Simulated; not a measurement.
**Single-point calculation, with input and output: BF$_{2}$**

BF$_{2}$, multiplicity 2, computed with B2PLYP/def2-TZVPP, UKS.

The geometry was optimised with wB97X-V/def2-SVP.

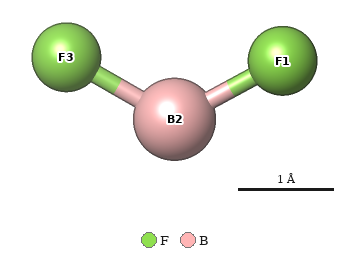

Figure 1. The input geometry (ball-and-stick view, seen at a tilt; atoms are numbered from 1 in the order of the input). Bond lengths as drawn: B–F 1.31 Å.

Input file
```yaml
crystal:
  periodic: [false, false, false]
  atoms:
    - {symbol: F, position_ang: [1.168969, 0.449359, -0.355647]}
    - {symbol: B, position_ang: [-0.001018, -0.016899, 0.013743]}
    - {symbol: F, position_ang: [-1.110952, 0.522141, -0.433696]}
basis:
  gaussian:
    orbitals: def2-TZVPP
magnetization:
  spin_polarized: true
  initial_magnetization: 1
hamiltonian:
  xc: {name: B2PLYP}
correlation:
  frozen_orbitals: {B: 1, F: 1}
```

Hardware: 1 thread of Intel Xeon @ 2.50GHz (Skylake/Cascade Lake), 32 GiB of memory available, shared host.

Launch command:
```bash
dft run job.yaml --threads 1 --pin off --max-ram 3480MiB --events-out events.jsonl --progress --plain --runs-dir runs
```

Output
```
Functional definition: B2PLYP
  name "B2PLYP"
  parameter a = 0.53
  parameter c = 0.27
  exchange = (1 - a)*b88_x + a*exact_x
  correlation = (1 - c)*lyp_c + c*(mp2_os + mp2_ss)
620 factors; integrals over basis functions are off by at most 9.1e-4 eV
mean field evaluation 1: about -6103.2146 eV, gradient 2.5e1 eV
mean field evaluation 2: about -6103.2555 eV, gradient 2.5e1 eV
mean field evaluation 4: about -6105.2223 eV, gradient 1.2e0 eV
mean field evaluation 8: about -6105.2520 eV, gradient 3.0e-2 eV
mean field evaluation 16: about -6105.2520 eV, gradient 1.0e-4 eV
mean field -6105.25200036 eV, -224.3638727247 hartree, gradient 4.8e-6 eV, S^2 0.751679; 0 other end points of the search recorded, 0 dependent functions left out
3 core orbitals not correlated: weight in the atoms' cores, before any rotation towards them, 1.000 or more for the frozen orbitals, at most 0.000 for the correlated occupied ones
reference -6105.25211340 eV, -224.3638768790 hartree; 9, 8 occupied and 81, 82 virtual orbitals, 620 factors
second order -18.30403882 eV of doubles, -0.00000000 eV of singles
Total energy: -6110.19420388 eV, -224.5454953543 hartree
```

Summary

```tsv
quantity	value
outcome	converged
total energy	−224.545495 hartree
SCF energy	−224.363877 hartree
basis functions	93
⟨S²⟩	0.752
SCF solution under orbital rotations	stable
wall time	3.6 s
peak memory	0.16 GiB
```
